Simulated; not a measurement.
## SiH3F: molecular dynamics (part 1 of 5)

System: SiH3F.
Method: RKS B3LYP-D4/def2-SVP.

It belongs to a series of runs on one base structure; here: dynamics from the highest image of the converged band. Figures and captions count atoms from 1; the log counts them from 0 in places.

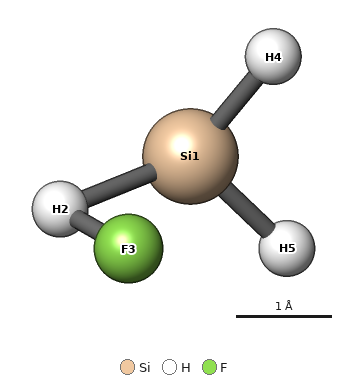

*The input geometry (ball-and-stick view, seen at a tilt; atoms are numbered from 1 in the order of the input).*

## Input
```yaml
crystal:
  periodic: [false, false, false]
  atoms:
    - { symbol: Si, position_ang: [-0.308151, 0.0, 0.302311] }
    - { symbol: H, position_ang: [0.98393, 0.0, 1.369148] }
    - { symbol: F, position_ang: [1.659848, 0.0, 0.43211] }
    - { symbol: H, position_ang: [-0.546264, 1.170291, -0.611934] }
    - { symbol: H, position_ang: [-0.546264, -1.170291, -0.611934] }
basis:
  gaussian: { orbitals: def2-SVP }
hamiltonian:
  xc: b3lyp
  dispersion: d4
md:
  timestep: 0.5
  n_steps: 200
  ensemble: nve
  temperature: 100.0
  initial_velocities: maxwell_boltzmann
  seed: 10368
```

Launched with:
```bash
dft run input.yaml --threads 1 --pin off --max-ram 2048MiB --backend cpu --events-out ev --progress --plain --runs-dir out
```

## The program's output
```
Engine: dft, aarch64-unknown-linux-gnu
Functional definition: B3LYP
  parameter a0 = 0.2
  parameter ax = 0.72
  parameter ac = 0.81
  exchange = (1 - a0 - ax)*slater_x + ax*b88_x + a0*exact_x
  correlation = (1 - ac)*vwn_rpa_c + ac*lyp_c
482 factors; integrals over basis functions are off by at most 3.5e-4 eV
mean field evaluation 1: about -10635.6087 eV, gradient 2.6e1 eV
mean field evaluation 2: about -10631.4708 eV, gradient 5.7e1 eV
mean field evaluation 4: about -10636.8357 eV, gradient 1.6e0 eV
mean field evaluation 8: about -10636.8433 eV, gradient 5.4e-2 eV
mean field -10636.84331451 eV, -390.8967818971 hartree, gradient 3.9e-5 eV, S^2 0.000000; 0 other end points of the search recorded, 0 dependent functions left out
the calculation of the forces begins
reference -10636.84350198 eV, -390.8967887864 hartree; 13, 13 occupied and 34, 34 virtual orbitals, 482 factors
md step     0: t =     0.00 fs  T =   100.0 K  F+E_penalty+E_count = -10636.92187121 eV  E_kin = 0.038778 eV  conserved = -10636.88309321 eV  (24 SCF iters)
these checks for a lower state are left out or cut short: starts, cluster_reference, orbital_swaps, neighbouring_geometries, increment
482 factors; integrals over basis functions are off by at most 3.5e-4 eV
mean field evaluation 16: about -10636.8429 eV, gradient 4.0e-1 eV
mean field -10636.84273330 eV, -390.8967605379 hartree, gradient 1.3e-5 eV, S^2 0.000000; 0 other end points of the search recorded, 0 dependent functions left out
the calculation of the forces begins
reference -10636.84292061 eV, -390.8967674213 hartree; 13, 13 occupied and 34, 34 virtual orbitals, 482 factors
md step     1: t =     0.50 fs  T =    97.6 K  F+E_penalty+E_count = -10636.92091811 eV  E_kin = 0.037830 eV  conserved = -10636.88308774 eV  (23 SCF iters)
[... from here on the SCF iterations and repeated set-up lines of each step are left out, up to the last step ...]
md step     2: t =     1.00 fs  T =    90.5 K  F+E_penalty+E_count = -10636.91817513 eV  E_kin = 0.035109 eV  conserved = -10636.88306622 eV  (23 SCF iters)
md step     3: t =     1.50 fs  T =    79.8 K  F+E_penalty+E_count = -10636.91399421 eV  E_kin = 0.030962 eV  conserved = -10636.88303186 eV  (23 SCF iters)
md step     4: t =     2.00 fs  T =    66.9 K  F+E_penalty+E_count = -10636.90893438 eV  E_kin = 0.025946 eV  conserved = -10636.88298825 eV  (23 SCF iters)
md step     5: t =     2.50 fs  T =    53.5 K  F+E_penalty+E_count = -10636.90369454 eV  E_kin = 0.020753 eV  conserved = -10636.88294163 eV  (22 SCF iters)
md step     6: t =     3.00 fs  T =    41.6 K  F+E_penalty+E_count = -10636.89901925 eV  E_kin = 0.016121 eV  conserved = -10636.88289842 eV  (21 SCF iters)
md step     7: t =     3.50 fs  T =    32.8 K  F+E_penalty+E_count = -10636.89559705 eV  E_kin = 0.012732 eV  conserved = -10636.88286473 eV  (21 SCF iters)
md step     8: t =     4.00 fs  T =    28.7 K  F+E_penalty+E_count = -10636.89396387 eV  E_kin = 0.011119 eV  conserved = -10636.88284532 eV  (20 SCF iters)
md step     9: t =     4.50 fs  T =    29.9 K  F+E_penalty+E_count = -10636.89442829 eV  E_kin = 0.011586 eV  conserved = -10636.88284268 eV  (20 SCF iters)
md step    10: t =     5.00 fs  T =    36.6 K  F+E_penalty+E_count = -10636.89703223 eV  E_kin = 0.014176 eV  conserved = -10636.88285655 eV  (21 SCF iters)
md step    11: t =     5.50 fs  T =    48.1 K  F+E_penalty+E_count = -10636.90155511 eV  E_kin = 0.018671 eV  conserved = -10636.88288385 eV  (23 SCF iters)
md step    12: t =     6.00 fs  T =    63.5 K  F+E_penalty+E_count = -10636.90756238 eV  E_kin = 0.024643 eV  conserved = -10636.88291944 eV  (23 SCF iters)
md step    13: t =     6.50 fs  T =    81.3 K  F+E_penalty+E_count = -10636.91448938 eV  E_kin = 0.031534 eV  conserved = -10636.88295544 eV  (22 SCF iters)
md step    14: t =     7.00 fs  T =   100.0 K  F+E_penalty+E_count = -10636.92175373 eV  E_kin = 0.038768 eV  conserved = -10636.88298554 eV  (22 SCF iters)
md step    15: t =     7.50 fs  T =   118.3 K  F+E_penalty+E_count = -10636.92886738 eV  E_kin = 0.045865 eV  conserved = -10636.88300231 eV  (22 SCF iters)
md step    16: t =     8.00 fs  T =   135.5 K  F+E_penalty+E_count = -10636.93554580 eV  E_kin = 0.052544 eV  conserved = -10636.88300141 eV  (22 SCF iters)
md step    17: t =     8.50 fs  T =   151.7 K  F+E_penalty+E_count = -10636.94178717 eV  E_kin = 0.058808 eV  conserved = -10636.88297947 eV  (22 SCF iters)
md step    18: t =     9.00 fs  T =   167.6 K  F+E_penalty+E_count = -10636.94792288 eV  E_kin = 0.064987 eV  conserved = -10636.88293586 eV  (22 SCF iters)
md step    19: t =     9.50 fs  T =   185.0 K  F+E_penalty+E_count = -10636.95463053 eV  E_kin = 0.071759 eV  conserved = -10636.88287185 eV  (23 SCF iters)
md step    20: t =    10.00 fs  T =   206.6 K  F+E_penalty+E_count = -10636.96291573 eV  E_kin = 0.080125 eV  conserved = -10636.88279038 eV  (22 SCF iters)
md step    21: t =    10.50 fs  T =   235.6 K  F+E_penalty+E_count = -10636.97406940 eV  E_kin = 0.091374 eV  conserved = -10636.88269523 eV  (24 SCF iters)
md step    22: t =    11.00 fs  T =   276.0 K  F+E_penalty+E_count = -10636.98961241 eV  E_kin = 0.107022 eV  conserved = -10636.88259037 eV  (22 SCF iters)
md step    23: t =    11.50 fs  T =   332.0 K  F+E_penalty+E_count = -10637.01123820 eV  E_kin = 0.128759 eV  conserved = -10636.88247911 eV  (22 SCF iters)
md step    24: t =    12.00 fs  T =   408.5 K  F+E_penalty+E_count = -10637.04076320 eV  E_kin = 0.158399 eV  conserved = -10636.88236450 eV  (22 SCF iters)
md step    25: t =    12.50 fs  T =   510.2 K  F+E_penalty+E_count = -10637.08008730 eV  E_kin = 0.197837 eV  conserved = -10636.88224986 eV  (22 SCF iters, 3 dispersion substeps)
md step    26: t =    13.00 fs  T =   642.2 K  F+E_penalty+E_count = -10637.13115726 eV  E_kin = 0.249020 eV  conserved = -10636.88213772 eV  (22 SCF iters, 3 dispersion substeps)
md step    27: t =    13.50 fs  T =   809.5 K  F+E_penalty+E_count = -10637.19592925 eV  E_kin = 0.313897 eV  conserved = -10636.88203274 eV  (22 SCF iters, 3 dispersion substeps)
md step    28: t =    14.00 fs  T =  1017.0 K  F+E_penalty+E_count = -10637.27630978 eV  E_kin = 0.394368 eV  conserved = -10636.88194191 eV  (22 SCF iters, 3 dispersion substeps)
md step    29: t =    14.50 fs  T =  1269.2 K  F+E_penalty+E_count = -10637.37406423 eV  E_kin = 0.492190 eV  conserved = -10636.88187459 eV  (22 SCF iters, 3 dispersion substeps)
md step    30: t =    15.00 fs  T =  1570.1 K  F+E_penalty+E_count = -10637.49068539 eV  E_kin = 0.608843 eV  conserved = -10636.88184213 eV  (22 SCF iters, 3 dispersion substeps)
md step    31: t =    15.50 fs  T =  1922.2 K  F+E_penalty+E_count = -10637.62722752 eV  E_kin = 0.745372 eV  conserved = -10636.88185581 eV  (22 SCF iters, 3 dispersion substeps)
md step    32: t =    16.00 fs  T =  2326.6 K  F+E_penalty+E_count = -10637.78413570 eV  E_kin = 0.902212 eV  conserved = -10636.88192367 eV  (22 SCF iters, 3 dispersion substeps)
md step    33: t =    16.50 fs  T =  2782.6 K  F+E_penalty+E_count = -10637.96110487 eV  E_kin = 1.079052 eV  conserved = -10636.88205263 eV  (22 SCF iters, 3 dispersion substeps)
md step    34: t =    17.00 fs  T =  3287.2 K  F+E_penalty+E_count = -10638.15696342 eV  E_kin = 1.274716 eV  conserved = -10636.88224732 eV  (22 SCF iters, 3 dispersion substeps)
md step    35: t =    17.50 fs  T =  3834.8 K  F+E_penalty+E_count = -10638.36956524 eV  E_kin = 1.487044 eV  conserved = -10636.88252135 eV  (21 SCF iters, 3 dispersion substeps)
md step    36: t =    18.00 fs  T =  4416.7 K  F+E_penalty+E_count = -10638.59558788 eV  E_kin = 1.712689 eV  conserved = -10636.88289909 eV  (21 SCF iters, 3 dispersion substeps)
md step    37: t =    18.50 fs  T =  5020.3 K  F+E_penalty+E_count = -10638.83019811 eV  E_kin = 1.946784 eV  conserved = -10636.88341385 eV  (21 SCF iters, 3 dispersion substeps)
md step    38: t =    19.00 fs  T =  5628.3 K  F+E_penalty+E_count = -10639.06664390 eV  E_kin = 2.182556 eV  conserved = -10636.88408797 eV  (21 SCF iters, 3 dispersion substeps)
md step    39: t =    19.50 fs  T =  6217.8 K  F+E_penalty+E_count = -10639.29604501 eV  E_kin = 2.411145 eV  conserved = -10636.88489965 eV  (21 SCF iters, 3 dispersion substeps)
md step    40: t =    20.00 fs  T =  6761.6 K  F+E_penalty+E_count = -10639.50779398 eV  E_kin = 2.622031 eV  conserved = -10636.88576271 eV  (21 SCF iters, 3 dispersion substeps)
md step    41: t =    20.50 fs  T =  7231.5 K  F+E_penalty+E_count = -10639.69078738 eV  E_kin = 2.804244 eV  conserved = -10636.88654320 eV  (21 SCF iters, 3 dispersion substeps)
md step    42: t =    21.00 fs  T =  7602.6 K  F+E_penalty+E_count = -10639.83523691 eV  E_kin = 2.948129 eV  conserved = -10636.88710811 eV  (21 SCF iters, 5 dispersion substeps)
md step    43: t =    21.50 fs  T =  7857.6 K  F+E_penalty+E_count = -10639.93440413 eV  E_kin = 3.047025 eV  conserved = -10636.88737956 eV  (21 SCF iters, 5 dispersion substeps)
md step    44: t =    22.00 fs  T =  7989.7 K  F+E_penalty+E_count = -10639.98560147 eV  E_kin = 3.098251 eV  conserved = -10636.88735012 eV  (21 SCF iters, 5 dispersion substeps)
md step    45: t =    22.50 fs  T =  8002.3 K  F+E_penalty+E_count = -10639.99020783 eV  E_kin = 3.103130 eV  conserved = -10636.88707785 eV  (21 SCF iters, 5 dispersion substeps)
md step    46: t =    23.00 fs  T =  7906.9 K  F+E_penalty+E_count = -10639.95279213 eV  E_kin = 3.066143 eV  conserved = -10636.88664894 eV  (24 SCF iters, 5 dispersion substeps)
md step    47: t =    23.50 fs  T =  7720.0 K  F+E_penalty+E_count = -10639.87978843 eV  E_kin = 2.993643 eV  conserved = -10636.88614530 eV  (21 SCF iters, 5 dispersion substeps)
md step    48: t =    24.00 fs  T =  7459.8 K  F+E_penalty+E_count = -10639.77838582 eV  E_kin = 2.892750 eV  conserved = -10636.88563616 eV  (21 SCF iters, 5 dispersion substeps)
md step    49: t =    24.50 fs  T =  7144.6 K  F+E_penalty+E_count = -10639.65570275 eV  E_kin = 2.770520 eV  conserved = -10636.88518251 eV  (22 SCF iters, 5 dispersion substeps)
md step    50: t =    25.00 fs  T =  6789.3 K  F+E_penalty+E_count = -10639.51754989 eV  E_kin = 2.632757 eV  conserved = -10636.88479310 eV  (22 SCF iters, 5 dispersion substeps)
md step    51: t =    25.50 fs  T =  6406.0 K  F+E_penalty+E_count = -10639.36857515 eV  E_kin = 2.484128 eV  conserved = -10636.88444712 eV  (21 SCF iters, 5 dispersion substeps)
md step    52: t =    26.00 fs  T =  6006.8 K  F+E_penalty+E_count = -10639.21349877 eV  E_kin = 2.329331 eV  conserved = -10636.88416817 eV  (22 SCF iters, 5 dispersion substeps)
md step    53: t =    26.50 fs  T =  5602.6 K  F+E_penalty+E_count = -10639.05652550 eV  E_kin = 2.172565 eV  conserved = -10636.88396054 eV  (22 SCF iters, 5 dispersion substeps)
md step    54: t =    27.00 fs  T =  5201.3 K  F+E_penalty+E_count = -10638.90077589 eV  E_kin = 2.016968 eV  conserved = -10636.88380786 eV  (22 SCF iters, 5 dispersion substeps)
md step    55: t =    27.50 fs  T =  4808.9 K  F+E_penalty+E_count = -10638.74849588 eV  E_kin = 1.864806 eV  conserved = -10636.88369014 eV  (21 SCF iters, 5 dispersion substeps)
md step    56: t =    28.00 fs  T =  4429.9 K  F+E_penalty+E_count = -10638.60142090 eV  E_kin = 1.717831 eV  conserved = -10636.88359022 eV  (21 SCF iters, 5 dispersion substeps)
md step    57: t =    28.50 fs  T =  4068.2 K  F+E_penalty+E_count = -10638.46107808 eV  E_kin = 1.577586 eV  conserved = -10636.88349211 eV  (21 SCF iters, 5 dispersion substeps)
md step    58: t =    29.00 fs  T =  3728.0 K  F+E_penalty+E_count = -10638.32903195 eV  E_kin = 1.445649 eV  conserved = -10636.88338261 eV  (21 SCF iters, 5 dispersion substeps)
md step    59: t =    29.50 fs  T =  3413.9 K  F+E_penalty+E_count = -10638.20707775 eV  E_kin = 1.323826 eV  conserved = -10636.88325213 eV  (22 SCF iters, 5 dispersion substeps)
md step    60: t =    30.00 fs  T =  3131.4 K  F+E_penalty+E_count = -10638.09737633 eV  E_kin = 1.214281 eV  conserved = -10636.88309543 eV  (22 SCF iters, 5 dispersion substeps)
md step    61: t =    30.50 fs  T =  2887.2 K  F+E_penalty+E_count = -10638.00251648 eV  E_kin = 1.119604 eV  conserved = -10636.88291297 eV  (22 SCF iters, 5 dispersion substeps)
md step    62: t =    31.00 fs  T =  2689.1 K  F+E_penalty+E_count = -10637.92548470 eV  E_kin = 1.042772 eV  conserved = -10636.88271320 eV  (22 SCF iters, 5 dispersion substeps)
md step    63: t =    31.50 fs  T =  2545.3 K  F+E_penalty+E_count = -10637.86951600 eV  E_kin = 0.987003 eV  conserved = -10636.88251299 eV  (22 SCF iters, 5 dispersion substeps)
md step    64: t =    32.00 fs  T =  2463.9 K  F+E_penalty+E_count = -10637.83779976 eV  E_kin = 0.955460 eV  conserved = -10636.88233968 eV  (21 SCF iters, 5 dispersion substeps)
md step    65: t =    32.50 fs  T =  2451.8 K  F+E_penalty+E_count = -10637.83298411 eV  E_kin = 0.950759 eV  conserved = -10636.88222504 eV  (22 SCF iters, 5 dispersion substeps)
md step    66: t =    33.00 fs  T =  2512.3 K  F+E_penalty+E_count = -10637.85644336 eV  E_kin = 0.974228 eV  conserved = -10636.88221525 eV  (22 SCF iters, 5 dispersion substeps)
md step    67: t =    33.50 fs  T =  2644.4 K  F+E_penalty+E_count = -10637.90779308 eV  E_kin = 1.025446 eV  conserved = -10636.88234735 eV  (22 SCF iters, 5 dispersion substeps)
md step    68: t =    34.00 fs  T =  2845.3 K  F+E_penalty+E_count = -10637.98599727 eV  E_kin = 1.103334 eV  conserved = -10636.88266321 eV  (22 SCF iters, 5 dispersion substeps)
md step    69: t =    34.50 fs  T =  3107.8 K  F+E_penalty+E_count = -10638.08836913 eV  E_kin = 1.205127 eV  conserved = -10636.88324192 eV  (22 SCF iters, 5 dispersion substeps)
md step    70: t =    35.00 fs  T =  3412.2 K  F+E_penalty+E_count = -10638.20732485 eV  E_kin = 1.323172 eV  conserved = -10636.88415267 eV  (22 SCF iters, 5 dispersion substeps)
md step    71: t =    35.50 fs  T =  3726.2 K  F+E_penalty+E_count = -10638.33037986 eV  E_kin = 1.444940 eV  conserved = -10636.88544011 eV  (22 SCF iters, 5 dispersion substeps)
md step    72: t =    36.00 fs  T =  4003.9 K  F+E_penalty+E_count = -10638.43967397 eV  E_kin = 1.552614 eV  conserved = -10636.88705960 eV  (21 SCF iters, 5 dispersion substeps)
md step    73: t =    36.50 fs  T =  4189.8 K  F+E_penalty+E_count = -10638.51350150 eV  E_kin = 1.624736 eV  conserved = -10636.88876573 eV  (21 SCF iters, 5 dispersion substeps)
md step    74: t =    37.00 fs  T =  4231.3 K  F+E_penalty+E_count = -10638.53079276 eV  E_kin = 1.640797 eV  conserved = -10636.88999569 eV  (21 SCF iters, 5 dispersion substeps)
md step    75: t =    37.50 fs  T =  4099.8 K  F+E_penalty+E_count = -10638.47970158 eV  E_kin = 1.589820 eV  conserved = -10636.88988204 eV  (21 SCF iters, 5 dispersion substeps)
md step    76: t =    38.00 fs  T =  3822.2 K  F+E_penalty+E_count = -10638.36984313 eV  E_kin = 1.482166 eV  conserved = -10636.88767709 eV  (21 SCF iters, 5 dispersion substeps)
md step    77: t =    38.50 fs  T =  3501.5 K  F+E_penalty+E_count = -10638.24149719 eV  E_kin = 1.357827 eV  conserved = -10636.88367059 eV  (21 SCF iters, 5 dispersion substeps)
md step    78: t =    39.00 fs  T =  3298.6 K  F+E_penalty+E_count = -10638.15897829 eV  E_kin = 1.279149 eV  conserved = -10636.87982941 eV  (22 SCF iters, 5 dispersion substeps)
md step    79: t =    39.50 fs  T =  3357.0 K  F+E_penalty+E_count = -10638.18062761 eV  E_kin = 1.301788 eV  conserved = -10636.87883945 eV  (22 SCF iters, 5 dispersion substeps)
md step    80: t =    40.00 fs  T =  3711.1 K  F+E_penalty+E_count = -10638.32072597 eV  E_kin = 1.439098 eV  conserved = -10636.88162832 eV  (22 SCF iters, 5 dispersion substeps)
md step    81: t =    40.50 fs  T =  4256.9 K  F+E_penalty+E_count = -10638.53704503 eV  E_kin = 1.650738 eV  conserved = -10636.88630699 eV  (22 SCF iters, 5 dispersion substeps)
md step    82: t =    41.00 fs  T =  4815.8 K  F+E_penalty+E_count = -10638.75757488 eV  E_kin = 1.867486 eV  conserved = -10636.89008890 eV  (22 SCF iters, 5 dispersion substeps)
md step    83: t =    41.50 fs  T =  5232.9 K  F+E_penalty+E_count = -10638.92078039 eV  E_kin = 2.029233 eV  conserved = -10636.89154728 eV  (22 SCF iters, 5 dispersion substeps)
md step    84: t =    42.00 fs  T =  5433.3 K  F+E_penalty+E_count = -10638.99786753 eV  E_kin = 2.106914 eV  conserved = -10636.89095379 eV  (22 SCF iters, 5 dispersion substeps)
md step    85: t =    42.50 fs  T =  5419.4 K  F+E_penalty+E_count = -10638.99084944 eV  E_kin = 2.101534 eV  conserved = -10636.88931576 eV  (22 SCF iters, 5 dispersion substeps)
md step    86: t =    43.00 fs  T =  5238.7 K  F+E_penalty+E_count = -10638.91897570 eV  E_kin = 2.031477 eV  conserved = -10636.88749902 eV  (22 SCF iters, 5 dispersion substeps)
md step    87: t =    43.50 fs  T =  4951.0 K  F+E_penalty+E_count = -10638.80587678 eV  E_kin = 1.919913 eV  conserved = -10636.88596380 eV  (22 SCF iters, 5 dispersion substeps)
md step    88: t =    44.00 fs  T =  4609.0 K  F+E_penalty+E_count = -10638.67212403 eV  E_kin = 1.787281 eV  conserved = -10636.88484315 eV  (22 SCF iters, 5 dispersion substeps)
md step    89: t =    44.50 fs  T =  4253.3 K  F+E_penalty+E_count = -10638.53348057 eV  E_kin = 1.649360 eV  conserved = -10636.88412019 eV  (22 SCF iters, 5 dispersion substeps)
md step    90: t =    45.00 fs  T =  3910.1 K  F+E_penalty+E_count = -10638.39992742 eV  E_kin = 1.516242 eV  conserved = -10636.88368589 eV  (25 SCF iters, 5 dispersion substeps)
md step    91: t =    45.50 fs  T =  3588.8 K  F+E_penalty+E_count = -10638.27508077 eV  E_kin = 1.391653 eV  conserved = -10636.88342758 eV  (25 SCF iters, 5 dispersion substeps)
md step    92: t =    46.00 fs  T =  3298.9 K  F+E_penalty+E_count = -10638.16251728 eV  E_kin = 1.279244 eV  conserved = -10636.88327289 eV  (22 SCF iters, 5 dispersion substeps)
md step    93: t =    46.50 fs  T =  3049.6 K  F+E_penalty+E_count = -10638.06569230 eV  E_kin = 1.182557 eV  conserved = -10636.88313555 eV  (22 SCF iters, 5 dispersion substeps)
md step    94: t =    47.00 fs  T =  2848.1 K  F+E_penalty+E_count = -10637.98739017 eV  E_kin = 1.104450 eV  conserved = -10636.88293983 eV  (23 SCF iters, 5 dispersion substeps)
md step    95: t =    47.50 fs  T =  2703.6 K  F+E_penalty+E_count = -10637.93106284 eV  E_kin = 1.048416 eV  conserved = -10636.88264643 eV  (22 SCF iters, 5 dispersion substeps)
md step    96: t =    48.00 fs  T =  2628.5 K  F+E_penalty+E_count = -10637.90155178 eV  E_kin = 1.019282 eV  conserved = -10636.88226982 eV  (23 SCF iters, 5 dispersion substeps)
md step    97: t =    48.50 fs  T =  2638.0 K  F+E_penalty+E_count = -10637.90484945 eV  E_kin = 1.022966 eV  conserved = -10636.88188335 eV  (23 SCF iters, 5 dispersion substeps)
md step    98: t =    49.00 fs  T =  2747.3 K  F+E_penalty+E_count = -10637.94694718 eV  E_kin = 1.065343 eV  conserved = -10636.88160417 eV  (22 SCF iters, 5 dispersion substeps)
md step    99: t =    49.50 fs  T =  2966.9 K  F+E_penalty+E_count = -10638.03206374 eV  E_kin = 1.150511 eV  conserved = -10636.88155244 eV  (22 SCF iters, 5 dispersion substeps)
md step   100: t =    50.00 fs  T =  3298.5 K  F+E_penalty+E_count = -10638.16087407 eV  E_kin = 1.279073 eV  conserved = -10636.88180103 eV  (22 SCF iters, 5 dispersion substeps)
md step   101: t =    50.50 fs  T =  3731.8 K  F+E_penalty+E_count = -10638.32946183 eV  E_kin = 1.447119 eV  conserved = -10636.88234312 eV  (22 SCF iters, 5 dispersion substeps)
md step   102: t =    51.00 fs  T =  4245.5 K  F+E_penalty+E_count = -10638.52941466 eV  E_kin = 1.646314 eV  conserved = -10636.88310041 eV  (22 SCF iters, 5 dispersion substeps)
md step   103: t =    51.50 fs  T =  4809.0 K  F+E_penalty+E_count = -10638.74881851 eV  E_kin = 1.864850 eV  conserved = -10636.88396842 eV  (22 SCF iters, 5 dispersion substeps)
md step   104: t =    52.00 fs  T =  5386.0 K  F+E_penalty+E_count = -10638.97346192 eV  E_kin = 2.088595 eV  conserved = -10636.88486738 eV  (22 SCF iters, 5 dispersion substeps)
md step   105: t =    52.50 fs  T =  5941.3 K  F+E_penalty+E_count = -10639.18966964 eV  E_kin = 2.303906 eV  conserved = -10636.88576366 eV  (25 SCF iters, 5 dispersion substeps)
md step   106: t =    53.00 fs  T =  6447.8 K  F+E_penalty+E_count = -10639.38706415 eV  E_kin = 2.500338 eV  conserved = -10636.88672636 eV  (25 SCF iters, 5 dispersion substeps)
md step   107: t =    53.50 fs  T =  6871.7 K  F+E_penalty+E_count = -10639.55263539 eV  E_kin = 2.664725 eV  conserved = -10636.88791037 eV  (24 SCF iters, 5 dispersion substeps)
md step   108: t =    54.00 fs  T =  7170.3 K  F+E_penalty+E_count = -10639.66991418 eV  E_kin = 2.780492 eV  conserved = -10636.88942196 eV  (21 SCF iters, 5 dispersion substeps)
md step   109: t =    54.50 fs  T =  7291.5 K  F+E_penalty+E_count = -10639.71868087 eV  E_kin = 2.827505 eV  conserved = -10636.89117599 eV  (21 SCF iters, 5 dispersion substeps)
md step   110: t =    55.00 fs  T =  7179.7 K  F+E_penalty+E_count = -10639.67681624 eV  E_kin = 2.784160 eV  conserved = -10636.89265627 eV  (22 SCF iters, 5 dispersion substeps)
```

Time and hardware: the B3LYP-D4/def2-SVP dynamics run behind this (5 atoms in its input) took 2.7 min of wall time on one thread of Arm Neoverse V1, with a peak memory of 0.087 GiB. The host was shared, so the time is rough. The program was a development build.
